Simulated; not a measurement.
## Electronic structure of Cl₂H₂HfO₂ in real space

Input

```
crystal:
  periodic: [false, false, false]
  atoms:
    - {symbol: Hf, position_ang: [-0.519298, 0.132514, 0.713513]}
    - {symbol: O, position_ang: [0.720494, -0.356104, -1.060617]}
    - {symbol: O, position_ang: [-1.813446, 0.782382, -0.281652]}
    - {symbol: H, position_ang: [0.329793, -0.034883, -1.881870]}
    - {symbol: Cl, position_ang: [0.732973, 1.822260, 1.842112]}
    - {symbol: Cl, position_ang: [-1.120505, -1.882717, 1.838467]}
    - {symbol: H, position_ang: [1.669989, -0.463453, -1.169854]}
basis:
  gaussian: {orbitals: def2-TZVPP}
hamiltonian: {xc: pbe0, dispersion: d4}
output: {orbitals: {seedname: orbitals}}
```

Command:

```sh
dft run in.yaml --threads 8 --pin off --events-out ev --progress --plain --max-ram 19148MiB
```

The product side of a reaction path; geometry: PBE0-D4/def2-TZVP; core potentials replace the inner electrons of Hf.

All numbers below come from RKS PBE0-D4/def2-TZVPP.

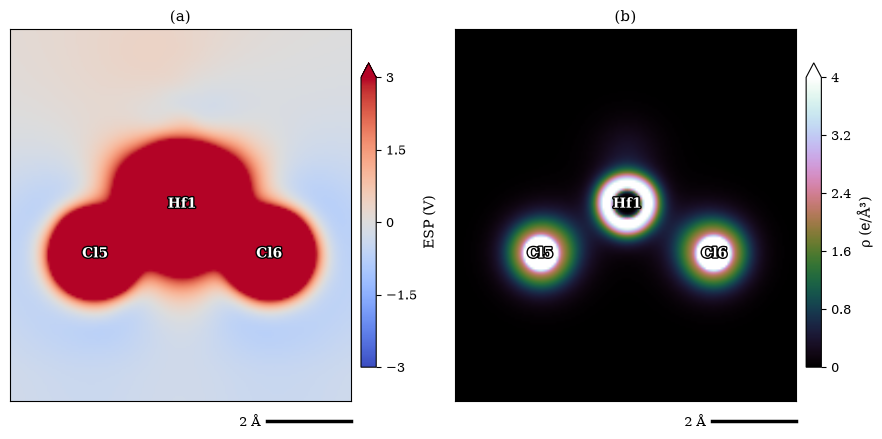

Figure 1. (a) molecular electrostatic potential; (b) electron density on the plane of atoms Cl5, Hf1 and Cl6.

What do the fields say about this system?

Atoms in the plane: Hf and Cl. Hf–Cl (2.38 Å): ρ is about 0.55 e/Å³ halfway. In this plane, outside the dense part of the molecule, the potential is most negative (−0.7 V) near Cl6.

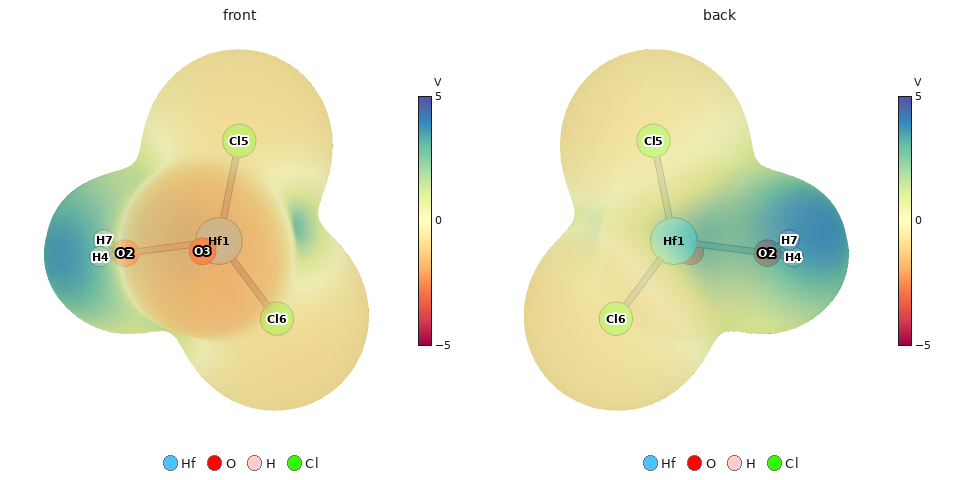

Figure 2. The electrostatic potential painted on the density surface at 0.001 e/bohr³, seen from the front and from behind; the colour scale runs from red (negative) to blue (positive).

Describe the electrostatic potential map.

The most negative region (about −2.0 V, or −46 kcal/mol for a unit charge) lies over O3, the most positive (about +4.0 V, or +92 kcal/mol for a unit charge) over H7. O3 is a likely acceptor of a hydrogen bond.

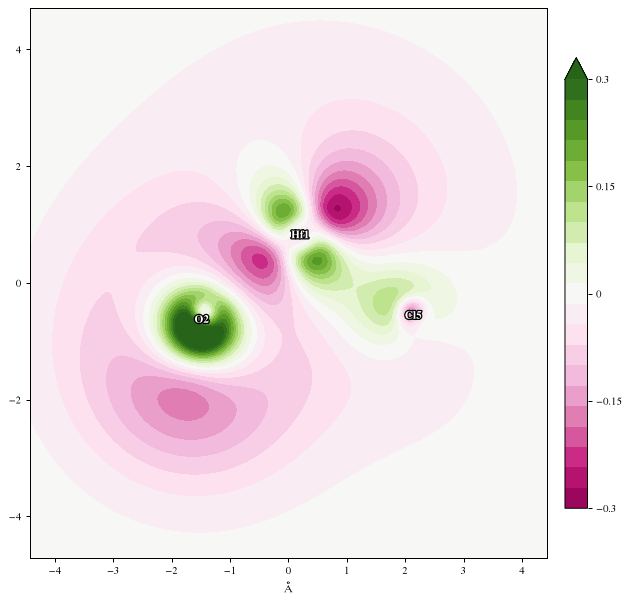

Figure 3. The LUMO on the plane of atoms O2, Hf1 and Cl5 (values in Å⁻³ᐟ²; the overall sign is arbitrary).

Describe this orbital and give its energy.

It lies mainly on Hf1 (about 40 %), H7 (about 25 %), H4 (about 15 %) and O2 (about 15 %). Its energy is −1.70 eV.

The PBE0-D4/def2-TZVPP run behind this (7 atoms in its input) took 0.7 s of wall time on 8 threads of AMD EPYC 9R45. The host was shared, and the program was a development build.
